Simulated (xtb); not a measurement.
Geometry relaxation of GeH (part 1 of 2)

System: GeH, multiplicity 2.
Method: GFN0-xTB (xtb 6.7.1).

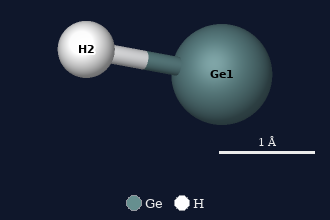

**Figure 1.** The structure as given in the input (ball-and-stick view, seen at a tilt; atoms are numbered from 1 in the order of the input). Sticks mark near contacts.

### Input file (input.xyz)
```
2

Ge    -0.57010000     0.40510000    -0.26370000
H      0.78300000     0.74360000     0.50900000
```

### File .CHRG
```
0
```

### File .UHF
```
1
```

Launched with:
```bash
xtb input.xyz --gfn 0 --ohess > run.log 2> xtb.err
```

### What the program printed
```
* xtb version 6.7.1
   ID    Z sym.   atoms
    1   32 Ge     1
    2    1 H      2

           -------------------------------------------------
          |                Calculation Setup                |
           -------------------------------------------------

          program call               : xtb input.xyz --gfn 0 --ohess
          coordinate file            : input.xyz
          omp threads                :                     1

           -------------------------------------------------
          |                 G F N 0 - x T B                 |
           -------------------------------------------------

      * Hamiltonian:
        H0-scaling (s, p, d)           2.000000    2.486800    2.270000
        zeta-weighting                 1.000000
      * Dispersion:
        s8                             2.850000
        a1                             0.800000
        a2                             4.600000
        s9                             0.000000
      * Repulsion:
        kExp                           1.500000
        rExp                           1.000000
      * Coulomb:
        alpha                          0.000000
        third order                    atomic
        anisotropic                    false
      * Polar bond correction:
        rad-shift                      0.053700
        strength                      -0.012900
        en-exp                         3.484700
        en-scale                       0.509700

          ...................................................
          :                      SETUP                      :
          :.................................................:
          :  # basis functions                  12          :
          :  # atomic orbitals                  11          :
          :  # shells                            5          :
          :  # electrons                         5          :
          :  electronic temp.          300.0000000     K    :
          :  accuracy                    1.0000000          :
          :  -> integral cutoff          0.2500000E+02      :
          :  -> integral neglect         0.1000000E-07      :
          ...................................................
  Checking positiv definite overlap ...  done.

         #    Occupation            Energy/Eh            Energy/eV
      -------------------------------------------------------------
         1        2.0000           -0.6000007             -16.3269
         2        2.0000           -0.4627079             -12.5909
         3        0.5000           -0.3299922              -8.9795 (HOMO)
         4        0.5000           -0.3299922              -8.9795 (LUMO)
         5                         -0.1746335              -4.7520
         6                         -0.0838162              -2.2808
         7                         -0.0397057              -1.0804
         8                         -0.0397057              -1.0804
       ...                                ...                  ...
        11                          0.8082200              21.9928
      -------------------------------------------------------------
                  HL-Gap            0.0000000 Eh            0.0000 eV
             Fermi-level            0.0000000 Eh            0.0000 eV

 EHT (total)                   0 d,  0 h,  0 min,  0.000 sec
 EHT setup                      ...        0 min,  0.000 sec (  9.767%)
 Coordination number            ...        0 min,  0.000 sec (  3.880%)
 EEQ model density              ...        0 min,  0.000 sec (  3.836%)
 D4 Dispersion                  ...        0 min,  0.000 sec ( 19.166%)
 Integral evaluation            ...        0 min,  0.000 sec ( 13.973%)
 Cholesky factorization         ...        0 min,  0.000 sec (  4.436%)
 Zeroth order Hamiltonian       ...        0 min,  0.000 sec ( 19.173%)
 Gradient calculation           ...        0 min,  0.000 sec ( 14.304%)

         :::::::::::::::::::::::::::::::::::::::::::::::::::::
         ::                     SUMMARY                     ::
         :::::::::::::::::::::::::::::::::::::::::::::::::::::
         :: total energy              -2.480673780298 Eh    ::
         :: gradient norm              0.012996680095 Eh/a0 ::
         :: HOMO-LUMO gap              0.000000000000 eV    ::
         ::.................................................::
         :: H0 energy                 -2.456726565930 Eh    ::
         :: repulsion energy           0.004179395784 Eh    ::
         :: electrostat energy        -0.028019766103 Eh    ::
         :: -> Gsolv                   0.000000000000 Eh    ::
         ::    -> Gsasa                0.000000000000 Eh    ::
         ::    -> Gshift               0.000000000000 Eh    ::
         :: dispersion energy         -0.000106844049 Eh    ::
         :: short-range corr.          0.000000000000 Eh    ::
         :: add. restraining           0.000000000000 Eh    ::
         :: total charge               0.000000000000 e     ::
         :::::::::::::::::::::::::::::::::::::::::::::::::::::

      -----------------------------------------------------------
     |                   =====================                   |
     |                        A N C O P T                        |
     |                   =====================                   |
     |               Approximate Normal Coordinate               |
     |                Rational Function Optimizer                |
      -----------------------------------------------------------
      -----------------------------------------------------------
     |                   =====================                   |
     |                        A N C O P T                        |
     |                   =====================                   |
     |               Approximate Normal Coordinate               |
     |                Rational Function Optimizer                |
      -----------------------------------------------------------

          ...................................................
          :                      SETUP                      :
          :.................................................:
          :   optimization level            normal          :
          :   max. optcycles                   200          :
          :   ANC micro-cycles                  20          :
          :   degrees of freedom                 1          :
          :.................................................:
          :   RF solver                   davidson          :
          :   write xtbopt.log                true          :
          :   linear (good luck)              true          :
          :   energy convergence         0.5000000E-05 Eh   :
          :   grad. convergence          0.1000000E-02 Eh/α :
          :   maxmium RF displ.          1.0000000          :
          :   Hlow (freq-cutoff)         0.1000000E-01      :
          :   Hmax (freq-cutoff)         5.0000000          :
          :   S6 in model hess.         20.0000000          :
          ...................................................

generating ANC from exact Hessian ...
Using Lindh-Hessian (1995)
 Shifting diagonal of input Hessian by    0.0000000000000000
 Lowest  eigenvalues of input Hessian
    0.000000    0.000000    0.000000    0.000000    0.000000    0.278158
 Highest eigenvalues
    0.000000    0.000000    0.000000    0.000000    0.000000    0.278158

........................................................................
.............................. CYCLE    1 ..............................
........................................................................
     Diagonalization            ...        0 min,  0.000 sec
 * total energy  :    -2.4806738 Eh     change        0.0000000E+00 Eh
   gradient norm :     0.0129967 Eh/α   predicted     0.0000000E+00 (   0.00%)
   displ. norm   :     0.0466225 α      lambda       -0.6059404E-03
   maximum displ.:     0.0466225 α      in ANC's #1, #1, #1, ...

........................................................................
.............................. CYCLE    2 ..............................
........................................................................
     Diagonalization            ...        0 min,  0.000 sec
 * total energy  :    -2.4810389 Eh     change       -0.3650751E-03 Eh
   gradient norm :     0.0022874 Eh/α   predicted    -0.3036276E-03 ( -16.83%)
   displ. norm   :     0.0099572 α      lambda       -0.2277782E-04
   maximum displ.:     0.0099572 α      in ANC's #1, #1, #1, ...

........................................................................
.............................. CYCLE    3 ..............................
........................................................................
     Diagonalization            ...        0 min,  0.000 sec
 * total energy  :    -2.4810488 Eh     change       -0.9922343E-05 Eh
   gradient norm :     0.0003150 Eh/α   predicted    -0.1138918E-04 (  14.78%)
   displ. norm   :     0.0018079 α      lambda       -0.3821858E-06
   maximum displ.:     0.0018079 α      in ANC's #1, #1, #1, ...

........................................................................
.............................. CYCLE    4 ..............................
........................................................................
     Diagonalization            ...        0 min,  0.000 sec
 * total energy  :    -2.4810489 Eh     change       -0.1333888E-06 Eh
   gradient norm :     0.0001668 Eh/α   predicted    -0.1898446E-06 (  42.32%)
   displ. norm   :     0.0006258 α      lambda       -0.6692478E-07
   maximum displ.:     0.0006258 α      in ANC's #1, #1, #1, ...

   *** GEOMETRY OPTIMIZATION CONVERGED AFTER 4 ITERATIONS ***

------------------------------------------------------------------------
 total energy gain   :        -0.0003751 Eh       -0.2354 kcal/mol
 total RMSD          :         0.0387295 a0        0.0205 Å
 total power (kW/mol):        -0.2462265 (step)-1421.8238 (real)
------------------------------------------------------------------------

 ANCopt (total)                0 d,  0 h,  0 min,  0.001 sec
 optimizer setup                ...        0 min,  0.000 sec (  4.818%)
 model hessian                  ...        0 min,  0.000 sec (  2.117%)
 ANC generation                 ...        0 min,  0.000 sec (  2.427%)
 coordinate transformation      ...        0 min,  0.000 sec (  1.608%)
 single point calculation       ...        0 min,  0.000 sec ( 58.907%)
 optimization log               ...        0 min,  0.000 sec (  6.209%)
 hessian update                 ...        0 min,  0.000 sec (  0.537%)
 rational function              ...        0 min,  0.000 sec ( 12.003%)

================
 final structure:
================
2
 xtb: 6.7.1
Ge          -0.55270838524154        0.40945079565127       -0.25376836100520
H            0.76560838524154        0.73924920434873        0.49906836100520

 Bond Distances (Angstroems)
 ---------------------------
Ge1-H2=1.5535        H2-Ge1=1.5535
 Ge H  Rav=1.5535 sigma=0.0000  Rmin=1.5535  Rmax=1.5535     1

 selected bond angles (degree)
 --------------------

 selected dihedral angles (degree)
 ---------------------------------
```

Timing: the xtb run behind this (2 atoms in its input) took 0.03 s of wall time on one thread of Intel Xeon 6975P-C (Granite Rapids). The host was shared with other jobs, which can slow a run.
